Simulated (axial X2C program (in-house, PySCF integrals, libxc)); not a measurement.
**Run report: SgN, relativistic diatomic calculation**

SgN, single determinant with Ω = 3/2. Computed at this level: PBEsol, two-component X2C with atomic mean-field Coulomb and Gaunt terms, Sg dyall-cv3z, N dyall-av3z (cores contracted) (axial X2C program (in-house, PySCF integrals, libxc)).

### Input
```
{"zs": [106, 7], "q": 0, "bas": ["dyall-cv3z", "dyall-av3z"], "levels": ["PBE0", "HF", "PBEsol"], "cc": true, "r0": 1.88, "thr": -1.0, "nmax": 90, "npts": 10, "nst": 2, "ntry": 6}
```

The line is the task of a batch: nuclear charges, charge, bases, the levels to run, a first guess of the distance and further settings. This report covers PBEsol with spin-orbit coupling. The log is that of the reference distance 1.712 Å.

Launched within a batch (the task file carries these settings):
```bash
python <driver script> task.json out
```

### The program's output
```
two-component X2C + atomic mean field  PBEsol
basis functions 279  fitting functions 1231  grid points 5073
iter        total energy     max residual
   1     -40712.648348674     1.42e+00
   2     -40712.651290095     2.14e-02
   3     -40712.487714736     1.08e-01
   4     -40712.657800601     8.02e-03
   5     -40712.658877698     2.27e-03
   6     -40712.658881249     2.15e-03
   7     -40712.658953716     3.17e-04
   8     -40712.658955146     5.77e-05
   9     -40712.658955225     2.67e-05
  10     -40712.658955238     1.03e-05
  11     -40712.658955242     3.38e-06
  12     -40712.658955242     7.04e-07
converged
one-electron -55329.73387694  Coulomb 15079.47504531  exact exchange 0.00000000  xc functional -640.77794433  nuclear repulsion 229.35133791  atomic mean-field constant -50.97351720
```

### The points of the curve

| R (Å) | E (hartree) | dipole (D; origin at the first atom, positive when the second is positive) | highest filled (eV) | lowest empty (eV) |
| --- | --- | --- | --- | --- |
| 1.609 | −40712.641964 | −3.30 | −5.16 | −4.36 |
| 1.661 | −40712.654526 | −3.52 | −5.22 | −4.41 |
| 1.712 | −40712.658955 | −3.72 | −5.28 | −4.47 |
| 1.772 | −40712.656277 | −3.91 | −5.34 | −4.53 |
| 1.832 | −40712.647386 | −4.07 | −5.40 | −4.58 |
| 1.909 | −40712.629739 | −4.22 | −5.47 | −4.64 |

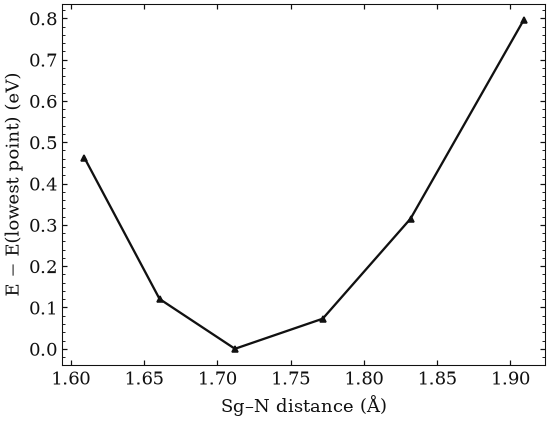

*Energy at 6 bond lengths, for one set of occupations held fixed; the line joins the points.*

A polynomial of degree 4 through 6 points gives rₑ = 1.720 Å, ωₑ = 1124 cm⁻¹, ωₑxₑ = 3.9 cm⁻¹ and Bₑ = 0.4279 cm⁻¹. The minimum lies 7.38 eV below Sg + N, each computed as one determinant at the same level.

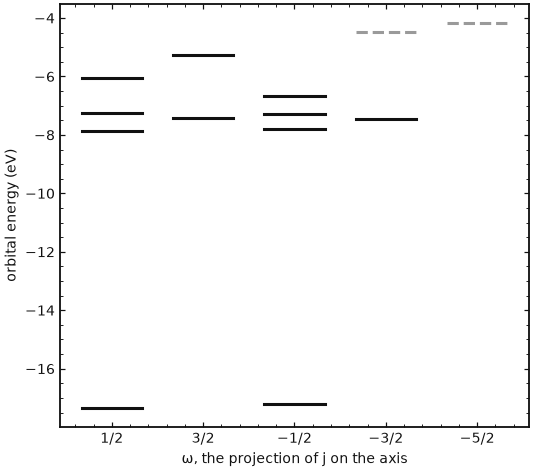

*Orbital energies near the frontier at 1.71 Å, filled (solid) and empty (dashed).*

The highest filled spinor (3/2; 92 % Sg d, 3 % N p) lies at −5.28 eV, the lowest empty one (−3/2; 92 % Sg d, 3 % N p) at −4.47 eV.

### Summary

```
                 quantity                                                                 value
                  outcome                                                             converged
           bond length rₑ                                                               1.720 Å
                       ωₑ                                                             1124 cm⁻¹
    energy at the minimum                                                  −40712.65904 hartree
depth below the fragments                                                               7.38 eV
                 hardware  1 thread of Arm Neoverse V1, 24 GiB of memory available, shared host
                wall time                                                                 3.9 s
```

### Notes

Limits: 6 of the 10 points asked for were kept.
